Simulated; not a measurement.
# The honeycomb AlN bilayer (AB) under a gate, part 3 of 4

How does the honeycomb AlN bilayer (AB) take up charge from its gate?

Plane-wave DFT, PBE-D3(BJ), built-in PAW.

So far. Step 8 (Gated layer, added electrons -1×10¹³ per cm²): Against the uncharged case this takes -1.98 V.

### 9. Gated layer, added electrons -3×10¹³ per cm²

Contents of input.yaml:

```yaml
crystal:
  lattice:
    - [3.1339907617, 0.0, 0.0]
    - [-1.5669953808, 2.7141156149, 0.0]
    - [0.0, 0.0, 35.9339117793]
  atoms:
    - { symbol: "N", position: [0.6666666667, 0.3333333333, 0.4619591683] }
    - { symbol: Al, position: [0.3333333333, 0.6666666667, 0.462949008] }
    - { symbol: "N", position: [0.0, 0.0, 0.5380408317] }
    - { symbol: Al, position: [0.6666666667, 0.3333333333, 0.535832041] }
  periodic: [true, true, false]
  symmetry: { detect: true }
total_charge: 0.025518
kpoints:
  mp_grid: { grid: [54, 54, 1] }
  band_path:
    path: [[0, 0, 0], [0.5, 0, 0], [0.33333333, 0.33333333, 0], [0, 0, 0]]
    npoints: 16
hamiltonian:
  xc: pbe
  dispersion: d3bj
scf:
  occupations: { method: fermi_dirac, width: 0.02585 }
  convergence: { dr2_threshold: 1.0e-10 }
output:
  forces: true
  eigenvalues: true
  write_potential: true
  write_density: true
  volumetric_format: npy
external_charges:
  - { charge: 0, barrier: 10, axis: 3, height: 22.834, sigma: 0.25 }
  - { charge: -0.025518, axis: 3, height: 24.334, sigma: 0.5 }
```

Launch:

```console
$ dft run input.yaml --threads 4 --pin off --max-ram 8192MiB --backend cpu --events-out ev --progress --plain --runs-dir out
```

Numbers of over 12 decimals in the logs are rounded to 6 here.

Output:

```text
[...]
Crystal: 4 atoms, lattice volume = 305.654 Å³
Basis set: ecut = 420 eV, 5917 PW (Γ), exchange–correlation on 48×48×486 points (8 copies of the dense FFT grid, shifted against one another)
Bands: 12, of which v1, the nominal top of the filled ones, is band 8 counted from 1 (7 counted from 0)
Symmetry: 6 space group operations
[...]
k-points: 271 of 2916 (time reversal used)
[...]
--- Band table (eV; the first three rows and the last of 271) ---
  k-point 0: bands = [... 4 lower, -7.7835, -7.4409, -6.9982, -6.9982, -3.6457, -1.8432, -1.2528, -0.7607]
  k-point 1: bands = [... 4 lower, -7.7866, -7.4292, -7.0163, -7.0009, -3.6296, -1.8352, -1.2455, -0.7519]
  k-point 2: bands = [... 4 lower, -7.7958, -7.4034, -7.0676, -7.0088, -3.5827, -1.8114, -1.2239, -0.7259]
  k-point 270: bands = [... 4 lower, -10.2695, -9.8060, -7.2926, -6.3362, -1.6566, 0.5689, 0.7615, 1.7585]
[key lines of the parts left out:]
SCF converged after 12 iterations
Free energy (F): -1847.033587 eV
Fermi energy:    -6.272688 eV
```

Run time: 50 s. Hardware: 4 threads of Arm Neoverse V1, shared host; peak memory 1.3 GiB; 3.3 min of CPU time.

The electronic bands at the labelled points (eV, zero at the Fermi level):

| point | band 5 | band 6 | band 7 | band 8 | band 9 | band 10 | band 11 | band 12 |
| --- | --- | --- | --- | --- | --- | --- | --- | --- |
| Γ | -1.51 | -1.17 | -0.73 | -0.73 | 2.63 | 4.43 | 5.02 | 5.51 |
| M | -2.30 | -1.49 | -1.42 | -0.23 | 3.98 | 5.30 | 6.73 | 7.11 |
| K | -4.00 | -3.53 | -1.02 | -0.06 | 4.62 | 6.84 | 7.03 | 8.03 |
| Γ | -1.51 | -1.17 | -0.73 | -0.73 | 2.63 | 4.43 | 5.02 | 5.51 |

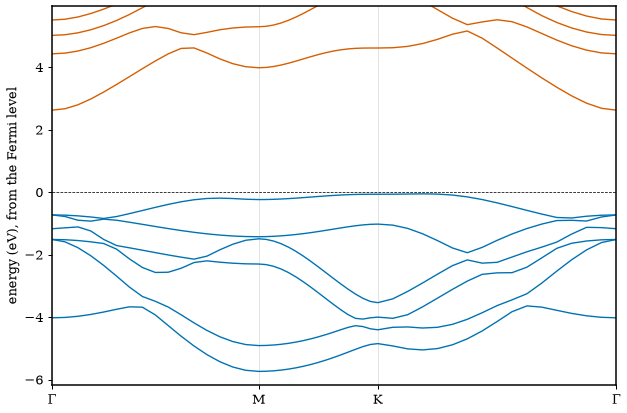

Electronic bands along the path; lines of filled and empty bands in two colours.

Against the uncharged case this takes -3.37 V.

### 10. Gated layer, added electrons -6×10¹³ per cm²

Changes to input.yaml since step 9:

```diff
@@ -12,3 +12,3 @@
   symmetry: { detect: true }
-total_charge: 0.025518
+total_charge: 0.051036
 kpoints:
@@ -27,2 +27,3 @@
   eigenvalues: true
+  dos: { projected: true, e_range: [-3, 3], de: 0.01 }
   write_potential: true
@@ -30,4 +31,5 @@
   volumetric_format: npy
+  elf: true
 external_charges:
   - { charge: 0, barrier: 10, axis: 3, height: 22.834, sigma: 0.25 }
-  - { charge: -0.025518, axis: 3, height: 24.334, sigma: 0.5 }
+  - { charge: -0.051036, axis: 3, height: 24.334, sigma: 0.5 }
```

Output:

```text
[...]
Crystal: 4 atoms, lattice volume = 305.654 Å³
Basis set: ecut = 420 eV, 5917 PW (Γ), exchange–correlation on 48×48×486 points (8 copies of the dense FFT grid, shifted against one another)
Bands: 12, of which v1, the nominal top of the filled ones, is band 8 counted from 1 (7 counted from 0)
Symmetry: 6 space group operations
[...]
k-points: 271 of 2916 (time reversal used)
[...]
--- Band table (eV; the first three rows and the last of 271) ---
  k-point 0: bands = [... 4 lower, -8.8407, -8.4458, -8.0313, -8.0313, -4.6560, -2.8511, -2.2830, -1.7669]
  k-point 1: bands = [... 4 lower, -8.8438, -8.4349, -8.0494, -8.0340, -4.6403, -2.8429, -2.2758, -1.7580]
  k-point 2: bands = [... 4 lower, -8.8529, -8.4099, -8.1008, -8.0419, -4.5944, -2.8185, -2.2541, -1.7315]
  k-point 270: bands = [... 4 lower, -11.2950, -10.8351, -8.3444, -7.3559, -2.7006, -0.3700, -0.2908, 0.7067]
[key lines of the parts left out:]
SCF converged after 13 iterations
Free energy (F): -1846.814615 eV
Fermi energy:    -7.314110 eV
```

Elapsed: 55 s, on 4 threads; peak memory 1.3 GiB.

The density of states has structure finer than the step of the table below, so its rows give means over 0.25 eV, whole bins alone (the curve runs from -3 to 1.99 eV). Peaks (eV: height): -2.560: 8.08, -2.280: 5.48, -1.410: 7.55, -0.860: 3.24, -0.820: 3.47, -0.170: 9.92, -0.040: 11.9.

Table of density of states by energy, zero at the Fermi level; means over each step:

| energy (eV) | density of states (states/eV a cell) |
| --- | --- |
| -2.75 | 1.41 |
| -2.50 | 3.31 |
| -2.25 | 3.75 |
| -2.00 | 2.64 |
| -1.75 | 2.96 |
| -1.50 | 3.57 |
| -1.25 | 2.59 |
| -1.00 | 1.72 |
| -0.75 | 1.52 |
| -0.50 | 1.06 |
| -0.25 | 3.43 |
| 0.00 | 2.64 |
| 0.25 | 0 |

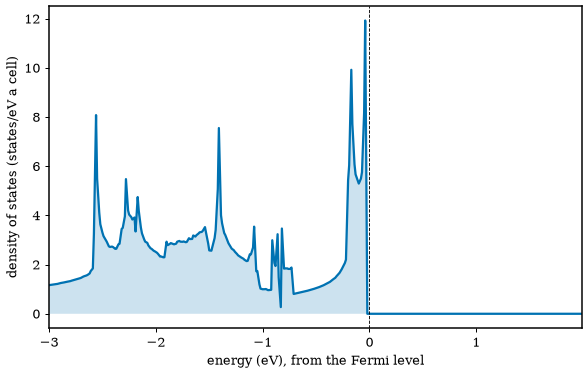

Density of states against energy.

Against the uncharged case this takes -5.47 V.

### 11. Gated layer, added electrons -10×10¹³ per cm²

Changes to input.yaml since step 10:

```diff
@@ -12,3 +12,3 @@
   symmetry: { detect: true }
-total_charge: 0.051036
+total_charge: 0.08506
 kpoints:
@@ -34,2 +34,2 @@
   - { charge: 0, barrier: 10, axis: 3, height: 22.834, sigma: 0.25 }
-  - { charge: -0.051036, axis: 3, height: 24.334, sigma: 0.5 }
+  - { charge: -0.08506, axis: 3, height: 24.334, sigma: 0.5 }
```

Output:

```text
[...]
Crystal: 4 atoms, lattice volume = 305.654 Å³
Basis set: ecut = 420 eV, 5917 PW (Γ), exchange–correlation on 48×48×486 points (8 copies of the dense FFT grid, shifted against one another)
Bands: 12, of which v1, the nominal top of the filled ones, is band 8 counted from 1 (7 counted from 0)
Symmetry: 6 space group operations
[...]
k-points: 271 of 2916 (time reversal used)
[...]
--- Band table (eV; the first three rows and the last of 271) ---
  k-point 0: bands = [... 4 lower, -10.2695, -9.8076, -9.4293, -9.4293, -6.0313, -4.2300, -3.6822, -3.1357]
  k-point 1: bands = [... 4 lower, -10.2725, -9.7973, -9.4473, -9.4319, -6.0160, -4.2217, -3.6750, -3.1267]
  k-point 2: bands = [... 4 lower, -10.2816, -9.7731, -9.4988, -9.4398, -5.9714, -4.1969, -3.6533, -3.1001]
  k-point 270: bands = [... 4 lower, -12.6822, -12.2265, -9.7658, -8.7356, -4.1128, -1.7136, -1.6576, -0.7157]
[key lines of the parts left out:]
SCF converged after 14 iterations
Free energy (F): -1846.445215 eV
Fermi energy:    -8.711980 eV
```

Run time: 56 s. Hardware: 4 threads; peak memory 1.3 GiB.

Against the uncharged case this takes -8.29 V.

### 12. The series together

This step: plane-wave DFT, PBE-D3(BJ), built-in PAW; charging by gates.

The potential behind each gate is read from every run and counted from the uncharged case.

Voltage on the gate against the layer's Fermi level, from the uncharged case. Table of gate voltage by added electrons:

| added electrons (10¹³ per cm²) | gate voltage (V) |
| --- | --- |
| -10.00 | -8.29 |
| -6.00 | -5.47 |
| -3.00 | -3.37 |
| -1.00 | -1.98 |
| 0.00 | 0 |
| 1.00 | 2.01 |
| 3.00 | 3.46 |
| 6.00 | 5.49 |
| 10.00 | 7.90 |

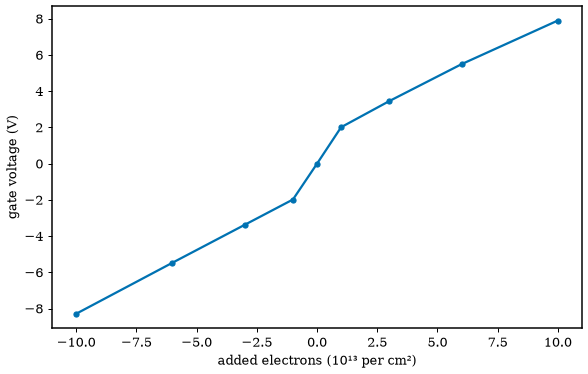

Gate voltage against added electrons.

Charge step over voltage step between neighbouring densities. Total capacitance against added electrons:

| added electrons (10¹³ per cm²) | total capacitance (µF/cm²) |
| --- | --- |
| -8.00 | 2.27 |
| -4.50 | 2.30 |
| -2.00 | 2.30 |
| -0.50 | 0.810 |
| 0.50 | 0.796 |
| 2.00 | 2.22 |
| 4.50 | 2.36 |
| 8.00 | 2.66 |

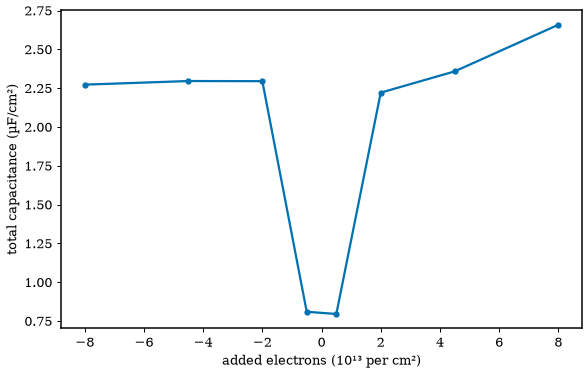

Total capacitance, plotted against added electrons.

Work function of the face away from the gate. Table of work function of the far face by added electrons:

| added electrons (1e13 /cm²) | work function of the far face (eV) |
| --- | --- |
| -10.00 | 4.75 |
| -6.00 | 4.77 |
| -3.00 | 4.78 |
| -1.00 | 4.77 |
| 0.00 | 3.48 |
| 1.00 | 2.23 |
| 3.00 | 2.28 |
| 6.00 | 2.34 |
| 10.00 | 2.40 |

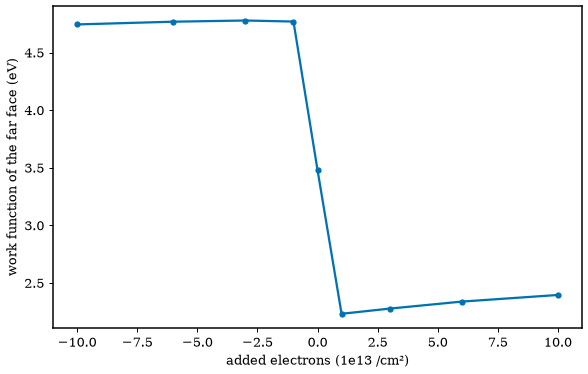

Work function of the far face against added electrons.

By hand: 10¹³ electrons per cm² are 0.001 e/Å², which by Gauss's law end a field of 0.181 V/Å. At 10×10¹³ holes per cm² the field towards a gate is 1.810 V/Å, which over the 5 Å from the outer atoms would drop 9.05 V; the run needs 8.29 V.

### 13. The same run with other settings

This step: plane-wave DFT, PBE-D3(BJ), built-in PAW.

A run with a changed input: it repeats the earlier run at 1 × 10¹³ added electrons per cm² with scf.occupations.width from 0.02585 removed and scf.occupations.method from fermi_dirac to tetrahedron_uncorrected.

input.yaml, the sections that differ from step 11:

```yaml
total_charge: -0.008506
scf:
  occupations: { method: tetrahedron_uncorrected }
  convergence: { dr2_threshold: 1.0e-10 }
output:
  forces: true
  eigenvalues: true
  write_potential: true
  write_density: true
  volumetric_format: npy
external_charges:
  - { charge: 0, barrier: 10, axis: 3, height: 22.834, sigma: 0.25 }
  - { charge: 0.008506, axis: 3, height: 24.334, sigma: 0.5 }
# crystal, kpoints, hamiltonian: as in step 11
```

Output:

```text
[...]
Crystal: 4 atoms, lattice volume = 305.654 Å³
Basis set: ecut = 420 eV, 5917 PW (Γ), exchange–correlation on 48×48×486 points (8 copies of the dense FFT grid, shifted against one another)
Bands: 13, of which v1, the nominal top of the filled ones, is band 8 counted from 1 (7 counted from 0)
Symmetry: 6 space group operations
[...]
k-points: 271 of 2916 (time reversal used)
[...]
SCF iter   1: F=—  HF=-1853.739903 eV  |F-HF|=—  |Δ(HF+E_count)|=         —  Δρ=7.33e-2  dr2=2.18e1  ethr=3.10e-3  ⟨swp⟩=15.1  Hψ=44422  notcnv=0
[...]
SCF iter  14: F=-1847.226470 eV  HF=-1847.226470 eV  |F-HF|=4.41e-11  |Δ(HF+E_count)|=  1.39e-10  Δρ=7.10e-8  dr2=5.63e-11  ethr=1.00e-12  ⟨swp⟩=16.4  Hψ=45857  notcnv=0
SCF 1 converged in 14 iterations: F = -1847.226470 eV  dr2 = 5.63e-11
[...]
SCF converged after 14 iterations
Free energy (F): -1847.226470 eV
[...]
Internal energy: -1847.226470 eV  (E = F + TS)
E sigma→0 (E₀):  -1847.226470 eV
Fermi energy:    -2.298643 eV
[...]
--- Forces (eV/Å), atoms and charges each counted from 1 ---
  atom   1  N     -0.00000000    -0.00000000     0.03648114
  atom   2  Al     0.00000000     0.00000000    -0.03921692
  atom   3  N     -0.00000000    -0.00000000     0.06116772
  atom   4  Al     0.00000000     0.00000000    -0.06565667
  external charge   1     0.00000000     0.00000000     0.00799880
  external charge   2     0.00000000     0.00000000    -0.00076897
  max |Σ_I F_I| component, the external charges' with the atoms': 5.10e-6 eV/Å
--- Band table (eV; the first three rows and the last of 271) ---
  k-point 0: bands = [... 4 lower, -6.4130, -6.1640, -5.6996, -5.6996, -2.3576, -0.5828, 0.0760, 0.5382, ... 1 higher]
  k-point 1: bands = [... 4 lower, -6.4161, -6.1502, -5.7175, -5.7023, -2.3411, -0.5753, 0.0834, 0.5465, ... 1 higher]
  k-point 2: bands = [... 4 lower, -6.4253, -6.1227, -5.7681, -5.7102, -2.2927, -0.5531, 0.1052, 0.5710, ... 1 higher]
  k-point 270: bands = [... 4 lower, -8.9761, -8.5027, -5.9331, -5.0544, -0.3156, 1.7369, 2.1305, 3.1280, ... 1 higher]
```

Wall time 47 s (4 threads); peak memory 1.3 GiB.

Numbers from this step:

| Quantity | Value |
| --- | --- |
| potential beyond the upper barrier and gate, less the barrier, from the Fermi level | 2.371 eV |

The electronic bands at the labelled points (eV, zero at the Fermi level):

| point | band 5 | band 6 | band 7 | band 8 | band 9 | band 10 | band 11 | band 12 |
| --- | --- | --- | --- | --- | --- | --- | --- | --- |
| Γ | -4.11 | -3.87 | -3.40 | -3.40 | -0.06 | 1.72 | 2.37 | 2.84 |
| M | -4.91 | -4.11 | -4.10 | -2.92 | 1.32 | 2.68 | 4.04 | 4.30 |
| K | -6.68 | -6.20 | -3.63 | -2.76 | 1.98 | 4.04 | 4.43 | 5.43 |
| Γ | -4.11 | -3.87 | -3.40 | -3.40 | -0.06 | 1.72 | 2.37 | 2.84 |

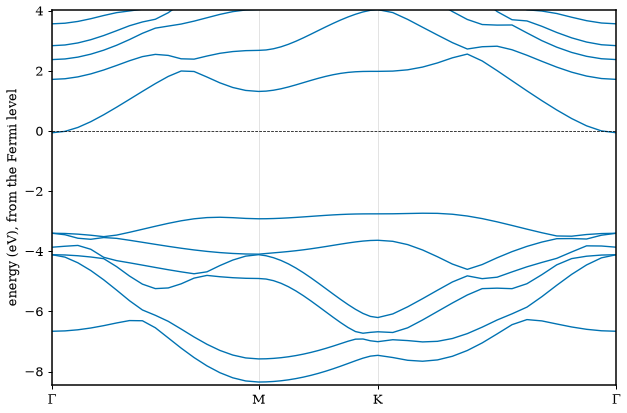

Electronic bands along the path.

Force by atom:

| atom | x (eV/Å) | y (eV/Å) | z (eV/Å) | size |
| --- | --- | --- | --- | --- |
| N1 | 0.0000 | 0.0000 | 0.0365 | 0.0365 |
| Al2 | 0.0000 | 0.0000 | -0.0392 | 0.0392 |
| N3 | 0.0000 | 0.0000 | 0.0612 | 0.0612 |
| Al4 | 0.0000 | 0.0000 | -0.0657 | 0.0657 |

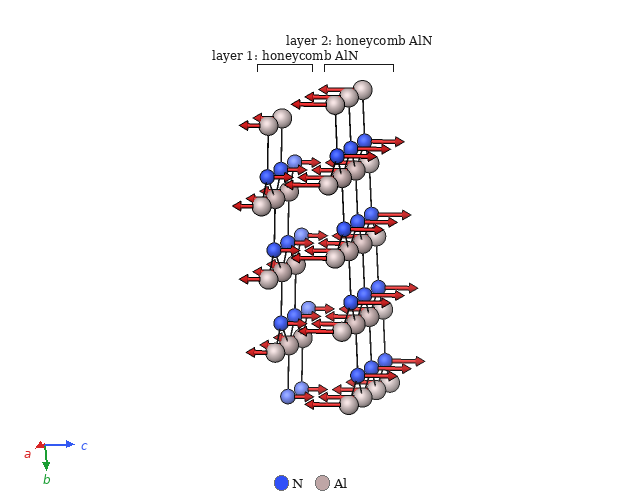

Force as arrows, the longest 0.0657 eV/Å. 2×3×1 cells are drawn. Some periodic images of atoms are drawn too.

| quantity | this run | earlier run | difference |
| --- | --- | --- | --- |
| potential beyond the upper barrier and gate, less the barrier, from the Fermi level (eV) | 2.371 | 2.379 | -0.0072 |

Nothing in the table moves by 0.01 in its unit. The run took 14 SCF cycles against 13.

[end of part 3 of 4]

[Logs are printed without paths, hosts, clocks, repeated set-up lines and the standing remarks that a program may print on its own settings, such as how far it seeks lower states.]

[Hosts, paths, dates, database ids (printed as entryN), source tags and the programs' standing remarks are cut or masked in the printed files.]

[Maps of the electrostatic potential energy from the program leave out the sawtooth potential of an applied field or a dipole correction, so their vacuum need not be flat; planar profiles and work functions include it.]
